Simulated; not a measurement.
## SnS (puckered monolayer (GeS type)): the G0W0 gap against the k mesh

Aim: the G0W0 gap of SnS (puckered monolayer (GeS type)) on a series of meshes, at fixed bands and cutoff.

Main program and level: unnamed code; G0W0 on PBE, plane waves, PAW; PAW set soft_1.

## 1. Set-up

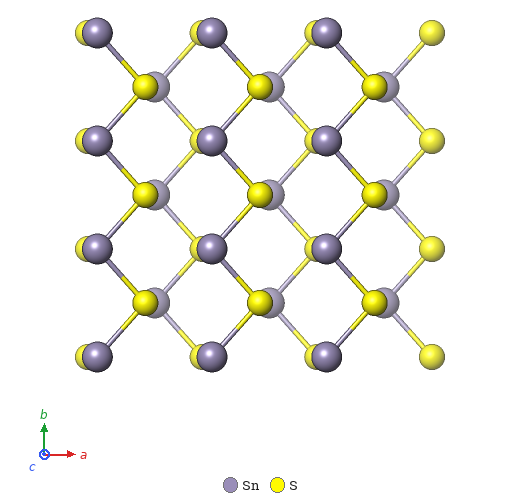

The starting structure, seen from above (tin purple, sulfur yellow). 3×3×1 cells are drawn. Some periodic images of atoms are drawn too.

The cell holds 4 atoms: 2 Sn and 2 S. Cell: a = 4.320 Å, b = 4.069 Å, c = 28.900 Å, α = 90.0°, β = 90.0°, γ = 90.0°. Vacuum lies along c.

The structure was relaxed with PBE. The runs that relaxed it are not among those shown. The Coulomb interaction is cut off across the vacuum.

## 2. The 2×2×1 mesh

Now the one-shot GW correction: screening in the RPA, then the self-energy of the levels asked for. This step takes PAW set soft_1 files.

File input.yaml:

```yaml
crystal:
  lattice:
    - [4.3204508104, 0.0, 0.0]
    - [0.0, 4.0691825587, 0.0]
    - [0.0, 0.0, 28.9]
  atoms:
    - { symbol: Sn, position: [0.0908277347, 0.0, 0.5493974955] }
    - { symbol: S, position: [0.5091722653, 0.5, 0.5394904104] }
    - { symbol: Sn, position: [0.5908277347, 0.5, 0.4506025045] }
    - { symbol: S, position: [0.0091722653, 0.0, 0.4605095896] }
  periodic: [true, true, false]
kpoints:
  mp_grid: { grid: [2, 2, 1] }
hamiltonian:
  xc: pbe
  pseudopotentials: { kind: paw, paw: { folder: soft_1 } }
scf:
  occupations: { method: fixed }
gw:
  n_empty_bands: 618
  ecut_chi: 66.0
  qp_bands: [v2, c2]
  qp_kpoints: band_edges
  screening: { model: contour_deformation }
```

Run with:

```sh
> dft run input.yaml --threads 3 --pin off --max-ram 92160MiB --backend cuda --events-out ev --progress --plain --runs-dir out --devices 1 --max-vram 13GiB
```

Numbers of over 12 decimals in the logs are rounded to 6 here.

Output:

```text
GPUs: using 1 of 1 available (devices: 1).
Engine: dft, x86_64-unknown-linux-gnu
Pseudopotentials: kind: paw
Pseudopotential: Sn, paw, valence charge 14, recommended cutoff 420 eV (normal), soft_1/Sn.paw
Pseudopotential: S, paw, valence charge 6, recommended cutoff 420 eV (normal), soft_1/S.paw
Functional definition: PBE
  parameter kappa = 0.804
  parameter beta = 0.066725
  exchange = pbe_x(kappa = kappa, mu = beta*pi^2/3)
  correlation = pbe_c(beta = beta)
concurrent solve slots: 2 of 3 are kept, ahead of what memory takes: no pass of the eigensolver takes more rounds on 2
device memory: the entry about to start is reckoned to put 2.3 GiB on a device that reports 65.9 GiB free (of which the cap on the GPU budget leaves the run 13.0 GiB)
GPU FFT provider: cuFFT
GPU libraries: cuBLAS 13.8.2, cuFFT 12.4.0, cuSOLVER 12.3.4
Crystal: 4 atoms, lattice volume = 508.082 Å³
Basis set: ecut = 420 eV, 9895 PW (Γ)
Bands: 24, of which v1, the nominal top of the filled ones, is band 20 counted from 1 (19 counted from 0)
Symmetry: 4 space group operations
Space group: Pmn21 (ITA 31), of the structure as read, at distance tolerance 8.0e-5 Å
k-points: 4
Non-local potential: Sn, projectors of the file, l = 0: 2, l = 1: 2, l = 2: 2, l = 3: 1
Non-local potential: S, projectors of the file, l = 0: 2, l = 1: 2, l = 2: 1
PAW form: soft (Blöchl's): semilocal exchange-correlation on the pseudo side does not see the compensation charge
PAW one-centre angular grid: Sn, 590 points (default); XC on 64 Gauss nodes
PAW one-centre angular grid: S, 110 points (default); XC on 64 Gauss nodes
Initial density: superposition of atomic densities (neutral atoms: chi_scale 0, normalization atom)
Initial wavefunctions: pseudopotential atomic-orbital guess
GPU buffer pool allocated for 180000 grid points (all kernels)
GPU transforms: local potential and band sums: pruned to the plane-wave sphere, on 30×27×200
Functional: x = pbe(κ = 0.804, μ = 0.219515), c = pbe(β = 0.066725)
SCF iter   1: F=—  HF=-13854.915599 eV  |F-HF|=—  |Δ(HF+E_count)|=         —  Δρ=1.72e-2  dr2=3.45e0  ethr=3.10e-3  ⟨swp⟩=8.5  Hψ=545  notcnv=0  defer=6
preconditioner: auto → Resta (q_TF=auto, 1.786 Å⁻¹)  ε∞=1.4  [insulator: Δε(μ)=2.268 eV  Ē_g=15.875 eV  n_scr=52 (ndim 8)  ℏωp=10.4 eV  f_vac=0.739  ε∞_Penn≈1.4  vacuum switching on, ρ_ref=1.8e-2 e/Å³]
SCF iter   2: F=—  HF=-13854.018219 eV  |F-HF|=—  |Δ(HF+E_count)|=   8.97e-1  Δρ=8.03e-3  dr2=3.77e-1  ethr=3.10e-3  ⟨swp⟩=4.2  Hψ=224  notcnv=0  defer=8
SCF iter   3: F=—  HF=-13853.950386 eV  |F-HF|=—  |Δ(HF+E_count)|=   6.78e-2  Δρ=3.46e-3  dr2=5.21e-2  ethr=9.42e-4  ⟨swp⟩=3.2  Hψ=169  notcnv=0  defer=8
SCF iter   4: F=—  HF=-13853.953321 eV  |F-HF|=—  |Δ(HF+E_count)|=   2.93e-3  Δρ=8.08e-4  dr2=4.60e-3  ethr=1.30e-4  ⟨swp⟩=3.5  Hψ=216  notcnv=0  defer=8
SCF iter   5: F=—  HF=-13853.953175 eV  |F-HF|=—  |Δ(HF+E_count)|=   1.46e-4  Δρ=2.98e-4  dr2=3.75e-4  ethr=1.15e-5  ⟨swp⟩=4.8  Hψ=233  notcnv=0  defer=8
SCF iter   6: F=—  HF=-13853.953172 eV  |F-HF|=—  |Δ(HF+E_count)|=   3.05e-6  Δρ=7.32e-5  dr2=6.11e-5  ethr=9.37e-7  ⟨swp⟩=3.0  Hψ=207  notcnv=0  defer=8
SCF iter   7: F=—  HF=-13853.953164 eV  |F-HF|=—  |Δ(HF+E_count)|=   7.87e-6  Δρ=2.23e-5  dr2=5.01e-6  ethr=1.53e-7  ⟨swp⟩=3.2  Hψ=230  notcnv=0  defer=8
SCF iter   8: F=—  HF=-13853.953164 eV  |F-HF|=—  |Δ(HF+E_count)|=   3.49e-7  Δρ=4.89e-6  dr2=1.35e-7  ethr=1.25e-8  ⟨swp⟩=3.5  Hψ=211  notcnv=0  defer=8
SCF iter   9: F=-13853.953164 eV  HF=-13853.953164 eV  |F-HF|=2.32e-9  |Δ(HF+E_count)|=   8.90e-8  Δρ=1.04e-6  dr2=5.98e-9  ethr=2.50e-10  ⟨swp⟩=12.2  Hψ=459  notcnv=0
SCF 1 converged in 9 iterations: F = -13853.953164 eV  dr2 = 5.98e-9
[...]
concurrent solve slots: 2 of 3 are kept, ahead of what memory takes: no pass of the eigensolver takes more rounds on 2
device memory: the entry about to start is reckoned to put 2.9 GiB on a device that reports 64.0 GiB free (of which the cap on the GPU budget leaves the run 13.0 GiB)
NSCF: frozen V_eff on 4 k-points
[...]
concurrent solve slots: 2 of 3 are kept, ahead of what memory takes: no pass of the eigensolver takes more rounds on 2
device memory: the entry about to start is reckoned to put 4.8 GiB on a device that reports 63.3 GiB free (of which the cap on the GPU budget leaves the run 13.0 GiB)
NSCF: frozen V_eff on 4 k-points
WARN: eigensolver did not converge (k=2): 1 band(s) unlocked after 6 eigensolves, warm-restarted (20 sweeps on the last) at ethr=9.53e-12 eV (storage-precision floor; scheduled 1.00e-12 eV) (lowest unlocked band 641, counted from 0; max residual 2.30e-3 eV among the unlocked bands, 2.30e-3 eV over every band; other slots of this pass that fall short are told together in one closing line; warning suppressed until the next SCF loop or pass starts)
G₀W₀ screening: q 1/4
[... further progress lines ...]
SCF converged after 9 iterations
Free energy (F): -13853.953164 eV
Harris-Foulkes:  -13853.953164 eV  (|F-HF|=2.32e-9)
Internal energy: -13853.953164 eV  (E = F + TS)
E sigma→0 (E₀):  -13853.953164 eV
Fermi energy:    -4.781475 eV
--- Per-component energies (eV) ---
  E_band       = -703.288013
  E_kinetic    = 541.768171
  E_local      = -48496.657120  (includes V_loc(G=0)·N_el)
  E_nonlocal   = 359.135208
  E_hartree    = 23938.837450
  E_xc         = -427.841527
  E_vxc        = -323.040850  (∫ρ·V_xc dr)
  E_paw        = -9953.250422  (= ΣΔE_a)
  E_vpaw       = -662.173791  (= ΣTr[D̂ρ^β])
  E_aug_tail   = 0.000590  (compensation charges beyond the density's cutoff)
  E_ewald      = 20184.054487
  E_smearing   = -0.000000  (= −TS)
  E_closure    = -0.000000  (closes the sum)
  Σ components = -13853.953164   (vs F -13853.953164, Δ=0.00e0)
--- Band table (eV) ---
  k-point 0: bands = [... 16 lower, -7.5563, -6.3127, -6.3087, -4.7815, -2.9298, -1.2188 (-1.2188°), -0.8265, -0.5465]
  k-point 1: bands = [... 16 lower, -6.4552, -6.4552, -5.1577, -5.1577, -2.8685, -2.8685, -1.8625, -1.8625]
  k-point 2: bands = [... 16 lower, -6.4347, -6.4347, -4.9264, -4.9264, -2.7043, -2.7043, -1.5712, -1.5712]
  k-point 3: bands = [... 16 lower, -7.8170, -7.8170, -6.0846, -6.0846, -1.0024, -1.0024, -0.1244, -0.1244]
  ° read free of the cell's end (the report's vacuum.weakly_bound_levels)
--- G₀W₀: contour deformation, 6 samples at zero and on the imaginary axis and 1 off it, 4 q-points, 618 empty bands' worth ---
  eigenvalues of the whole cell's RPA ε∞ on this k-mesh (on a slab, of 1 + 4πα/V) = 1.1775, 3.4535, 3.4630; static W/v taken at q = 0 is 0.470945
  band pass: the eigensolver left bands unlocked in 1 slot; of largest residual, k=2: 1 band unlocked, the lowest band 642 (counted from 1), max residual 2.30e-3 eV over all its bands; `*` marks the rows of those k-points, and any row can be off: every row's sums read bands of every k-point
  gw.qp_kpoints: band_edges: 4 of 4 stored k-points solved, in 1 pass; an edge of the gap read off the rows below is read off those points alone
    ik  band        ε_KS         Σx   Σc(E_QP)       V_xc       Z   E_QP_lin       E_QP  E_QP is
     0    19     -6.3087   -17.5514     2.6440   -14.5491  0.6932    -6.6714    -6.6668  root
     0    20     -4.7815   -17.0119     1.6955   -15.1026  0.7129    -4.9965    -4.9952  root
     0    21     -2.9298    -5.7045    -2.9678    -8.6987  0.7613    -2.9034    -2.9034  root
     0    22     -1.2188    -5.9448    -4.1475   -10.3557  0.7069    -0.9609    -0.9554  root
     1    19     -5.1577   -15.2472     1.4017   -13.5226  0.7158    -5.4838    -5.4805  root
     1    20     -5.1577   -15.2472     1.4017   -13.5226  0.7158    -5.4838    -5.4805  root
     1    21     -2.8685    -8.1933    -3.4627   -11.9329  0.7310    -2.5893    -2.5916  root
     1    22     -2.8685    -8.1933    -3.4627   -11.9329  0.7310    -2.5893    -2.5916  root
     2    19     -4.9264   -15.4222     1.3054   -13.8607  0.7165    -5.1844    -5.1825  root *
     2    20     -4.9264   -15.4222     1.3054   -13.8607  0.7165    -5.1844    -5.1825  root *
     2    21     -2.7043    -8.5952    -3.4597   -12.3484  0.7282    -2.4082    -2.4108  root *
     2    22     -2.7043    -8.5952    -3.4597   -12.3484  0.7282    -2.4082    -2.4108  root *
     3    19     -6.0846   -16.0385     2.0518   -13.6513  0.7006    -6.4251    -6.4198  root
     3    20     -6.0846   -16.0385     2.0518   -13.6513  0.7006    -6.4251    -6.4198  root
     3    21     -1.0024    -7.1328    -3.5922   -10.9799  0.7452    -0.7447    -0.7476  root
     3    22     -1.0024    -7.1328    -3.5922   -10.9799  0.7452    -0.7447    -0.7476  root
```

Run time: 9.5 s. Hardware: 1 × NVIDIA H100 80GB HBM3 (shared by 6 runs) with 3 threads of AMD EPYC 7R13 (Zen 3), shared host; peak memory 1.9 GiB; 14 s of CPU time.

Reading the cycles: dr2 is the Hartree energy of the density residual (eV), the measure of convergence; HF is the Harris–Foulkes estimate of the energy, which meets the free energy F at convergence.

This step gave:

```yaml
bands_summed: 638
plane_waves_in_the_screening_matrix: 591
q_points_in_the_mesh: 4
g0w0_gap_on_the_mesh: 2.092 eV
k_of_the_valence_top: 0, 0, 0
k_of_the_conduction_bottom: 0, 0, 0
starting_gap_on_the_mesh: 1.852 eV
z_at_the_valence_top: 0.7129
z_at_the_conduction_bottom: 0.7613
least_direct_g0w0_gap_on_the_computed_points: 2.092 eV
```

The gap on the mesh goes from 1.85 eV to 2.09 eV, a correction of +0.24 eV. Between the two edge states, bare exchange in place of the xc potential would open the gap by 4.90 eV, and correlation takes back 4.66 eV.

## 3. The 4×4×1 mesh

Only the mesh changes. It samples the long-range screening, which converges on its own terms.

Changes to input.yaml since step 2:

```diff
@@ -12,3 +12,3 @@
 kpoints:
-  mp_grid: { grid: [2, 2, 1] }
+  mp_grid: { grid: [4, 4, 1] }
 hamiltonian:
```

Output:

```text
GPUs: using 1 of 1 available (devices: 1).
[...]
GPU FFT provider: cuFFT
GPU libraries: cuBLAS 13.8.2, cuFFT 12.4.0, cuSOLVER 12.3.4
Crystal: 4 atoms, lattice volume = 508.082 Å³
Basis set: ecut = 420 eV, 9895 PW (Γ)
Bands: 24, of which v1, the nominal top of the filled ones, is band 20 counted from 1 (19 counted from 0)
[... 1 set-up line as in the run before ...]
[...]
k-points: 9 of 16 (time reversal used)
[...]
GPU buffer pool allocated for 180000 grid points (all kernels)
[...]
SCF iter   1: F=—  HF=-13855.250853 eV  |F-HF|=—  |Δ(HF+E_count)|=         —  Δρ=1.65e-2  dr2=3.18e0  ethr=3.10e-3  ⟨swp⟩=8.0  Hψ=1148  notcnv=0  defer=17
[...]
SCF iter   8: F=-13854.382498 eV  HF=-13854.382498 eV  |F-HF|=5.84e-8  |Δ(HF+E_count)|=   8.44e-7  Δρ=4.16e-6  dr2=5.62e-8  ethr=2.50e-10  ⟨swp⟩=14.7  Hψ=1242  notcnv=0
SCF 1 converged in 8 iterations: F = -13854.382498 eV  dr2 = 5.62e-8
[...]
1    19     -5.4283   -16.2696     1.3771   -14.4093  0.7251    -5.9183    -5.9114  root
     1    20     -5.1314   -16.2794     1.4781   -14.2679  0.7234    -5.6738    -5.6648  root
     1    21     -2.4307    -5.7429    -3.0734    -9.2435  0.7647    -1.9980    -2.0034  root
     1    22     -2.2777    -7.8459    -3.3137   -11.6727  0.7510    -1.7570    -1.7646  root
[...]
4    19     -5.7582   -15.7712     1.4710   -13.7586  0.7203    -6.3102    -6.2998  root
     4    20     -4.9712   -16.1584     1.2808   -14.3690  0.7279    -5.4873    -5.4797  root
     4    21     -2.5379    -7.1308    -3.2076   -10.8216  0.7583    -2.0481    -2.0547  root
     4    22     -1.7181    -8.7566    -3.3491   -12.6974  0.7414    -1.1144    -1.1265  root
     6    19     -4.9486   -15.1465     0.8271   -13.8551  0.7353    -5.4187    -5.4130  root *
     6    20     -4.9486   -15.1465     0.8271   -13.8551  0.7353    -5.4187    -5.4130  root *
     6    21     -2.6972    -8.9101    -2.9574   -12.3600  0.7514    -2.1983    -2.2047  root *
     6    22     -2.6972    -8.9101    -2.9574   -12.3600  0.7514    -2.1983    -2.2047  root *
[key lines of the parts left out:]
SCF converged after 8 iterations
Free energy (F): -13854.382498 eV
Fermi energy:    -4.805911 eV
```

The job ended after 23 s (1 × NVIDIA H100 80GB HBM3 (shared by 6 runs) with 3 threads; peak memory 2.6 GiB).

This step gave:

- bands summed: 638
- plane waves in the screening matrix: 591
- q-points in the mesh: 16
- G0W0 gap on the mesh: 2.733 eV
- k of the valence top: 0, 0, 0
- k of the conduction bottom: 0, 0, 0
- starting gap on the mesh: 1.883 eV
- Z at the valence top: 0.7229
- Z at the conduction bottom: 0.7713
- least direct G0W0 gap on the computed points: 2.733 eV

Against the run with 2×2×1 mesh, 618 empty bands, screening to 66 eV, PAW set soft_1 files, the gap moves by +0.64 eV, while the start moved by +0.03 eV.

## 4. The 6×6×1 mesh

Changes to input.yaml since step 3:

```diff
@@ -12,3 +12,3 @@
 kpoints:
-  mp_grid: { grid: [4, 4, 1] }
+  mp_grid: { grid: [6, 6, 1] }
 hamiltonian:
```

Output:

```text
GPUs: using 1 of 1 available (devices: 1).
[...]
GPU FFT provider: cuFFT
GPU libraries: cuBLAS 13.8.2, cuFFT 12.4.0, cuSOLVER 12.3.4
Crystal: 4 atoms, lattice volume = 508.082 Å³
Basis set: ecut = 420 eV, 9895 PW (Γ)
Bands: 24, of which v1, the nominal top of the filled ones, is band 20 counted from 1 (19 counted from 0)
[... 1 set-up line as in the run before ...]
[...]
k-points: 16 of 36 (time reversal used)
[...]
1    22     -1.5020    -7.8500    -3.5971   -11.9870  0.7342    -0.9523    -0.9622  root
[...]
13    19     -5.2514   -15.8519     1.2750   -14.0890  0.7250    -5.7466    -5.7393  root
    13    20     -5.2514   -15.8519     1.2750   -14.0890  0.7250    -5.7466    -5.7393  root
    13    21     -2.3352    -7.8033    -3.2324   -11.5300  0.7520    -1.8337    -1.8409  root
    13    22     -2.3352    -7.8033    -3.2324   -11.5300  0.7520    -1.8337    -1.8409  root
[key lines of the parts left out:]
SCF converged after 8 iterations
Free energy (F): -13854.356238 eV
Fermi energy:    -4.764331 eV
```

It took 60 s on 1 × NVIDIA H100 80GB HBM3 (shared by 6 runs) with 3 threads; peak memory 3.7 GiB; 1.7 min of CPU time.

This step gave:

* bands summed: 638
* plane waves in the screening matrix: 591
* G0W0 gap on the mesh: 2.611 eV
* k of the valence top: 0.3333, 0, 0
* k of the conduction bottom: 0, 0, 0
* starting gap on the mesh: 1.840 eV
* least direct G0W0 gap on the computed points: 2.732 eV

Against the run with 4×4×1 mesh, 618 empty bands, screening to 66 eV, PAW set soft_1 files, the gap moves by −0.12 eV, while the start moved by −0.04 eV. A band edge is found at another k point on this mesh.

## 5. The 8×8×1 mesh

Changes to input.yaml since step 4:

```diff
@@ -12,3 +12,3 @@
 kpoints:
-  mp_grid: { grid: [6, 6, 1] }
+  mp_grid: { grid: [8, 8, 1] }
 hamiltonian:
```

Output:

```text
GPUs: using 1 of 1 available (devices: 1).
[...]
GPU FFT provider: cuFFT
GPU libraries: cuBLAS 13.8.2, cuFFT 12.4.0, cuSOLVER 12.3.4
Crystal: 4 atoms, lattice volume = 508.082 Å³
Basis set: ecut = 420 eV, 9895 PW (Γ)
Bands: 24, of which v1, the nominal top of the filled ones, is band 20 counted from 1 (19 counted from 0)
[... 1 set-up line as in the run before ...]
[...]
k-points: 25 of 64 (time reversal used)
[...]
20    22     -2.6969    -8.9771    -2.9178   -12.3629  0.7501    -2.2230    -2.2290  root *
    21    19     -5.0370   -15.9771     1.1836   -14.3344  0.7268    -5.5023    -5.4960  root
    21    20     -5.0370   -15.9771     1.1836   -14.3344  0.7268    -5.5023    -5.4960  root
    21    21     -2.5641    -7.9122    -3.2024   -11.5965  0.7533    -2.0754    -2.0822  root
    21    22     -2.5641    -7.9122    -3.2024   -11.5965  0.7533    -2.0754    -2.0822  root
[key lines of the parts left out:]
SCF converged after 9 iterations
Free energy (F): -13854.353011 eV
Fermi energy:    -4.651922 eV
```

Run time: 4 min. Hardware: 1 × NVIDIA H100 80GB HBM3 (shared by 6 runs) with 3 threads; peak memory 5.3 GiB.

This step gave:

- bands summed: 638
- plane waves in the screening matrix: 591
- G0W0 gap on the mesh: 2.361 eV
- k of the valence top: 0.375, 0, 0
- k of the conduction bottom: 0, 0.375, 0
- starting gap on the mesh: 1.547 eV
- least direct G0W0 gap on the computed points: 2.470 eV

Against the run with 6×6×1 mesh, 618 empty bands, screening to 66 eV, PAW set soft_1 files, the gap moves by −0.25 eV, while the start moved by −0.29 eV. A band edge is found at another k point on this mesh.

## 6. The meshes together

Times are wall times on 1 × NVIDIA H100 80GB HBM3 (shared by 6 runs) with 3 threads of AMD EPYC 7R13 (Zen 3), shared host, good to a factor of about two.

| mesh | points | irreducible | start (eV) | G0W0 (eV) | shift (eV) | mean of 1 + 4πα/V (set by the cell height) | time |
| --- | --- | --- | --- | --- | --- | --- | --- |
| 2×2×1 | 4 | 4 | 1.852 | 2.092 | +0.240 | 2.70 | 9.5 s |
| 4×4×1 | 16 | 9 | 1.883 | 2.733 | +0.850 | 2.29 | 23 s |
| 6×6×1 | 36 | 16 | 1.840 | 2.611 | +0.771 | 2.49 | 60 s |
| 8×8×1 | 64 | 25 | 1.547 | 2.361 | +0.814 | 2.60 | 4 min |

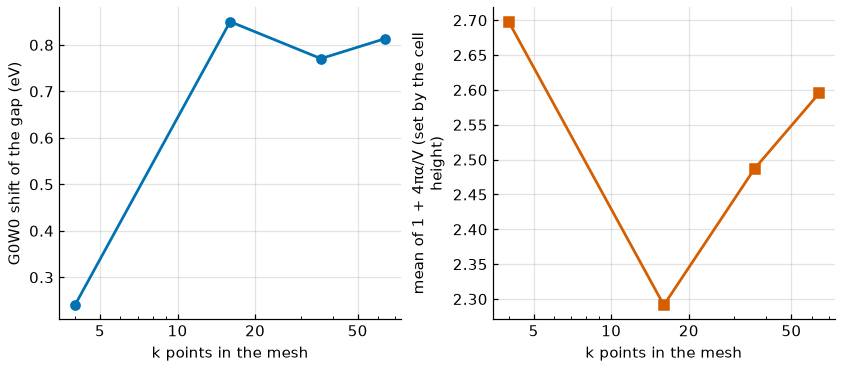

Shift and screening against the mesh.

## 7. Outcome

```json
{
 "2×2×1": "2.092 eV (shift +0.240)",
 "4×4×1": "2.733 eV (shift +0.850)",
 "6×6×1": "2.611 eV (shift +0.771)",
 "8×8×1": "2.361 eV (shift +0.814)",
 "settings": "PBE start, 618 empty bands, 66 eV"
}
```

The shift is +0.24 eV on 2×2×1 and +0.81 eV on 8×8×1. On 8×8×1 the edges lie at (0.375, 0.000, 0.000) and (0.000, 0.375, 0.000), on 6×6×1 at (0.333, 0.000, 0.000) and Γ, so these two shifts belong to different pairs of states. The mean of 1 + 4πα/V (set by the cell height) ranges from 2.29 to 2.70 and ends at 2.60. The starting gap changes too, by 0.34 eV, since the meshes hold different points and converge the density differently. From 4 to 64 points the time grows 25-fold. Bands and cutoff are modest here, so the values stand off the basis limit. The mesh in the plane is coarse for a sheet; gap and any exciton binding can still move on denser ones. The many-body steps are scalar-relativistic: spin-orbit coupling is not in them.

[Paths, hosts, dates, memory and timing lines, banners, echoed tables and standing remarks are left out of the program output.]

[Logs are printed without paths, hosts, clocks, repeated set-up lines and the standing remarks that a program may print on its own settings, such as how far it seeks lower states.]

[Runs of the session that timed out or met a known fault of the program may be left out.]

[Cells called generated may have been cut or substituted from an entry of the Crystallography Open Database or the Materials Project.]

[Hosts, paths, dates, database ids (printed as entryN), source tags and the programs' standing remarks are cut or masked in the printed files.]
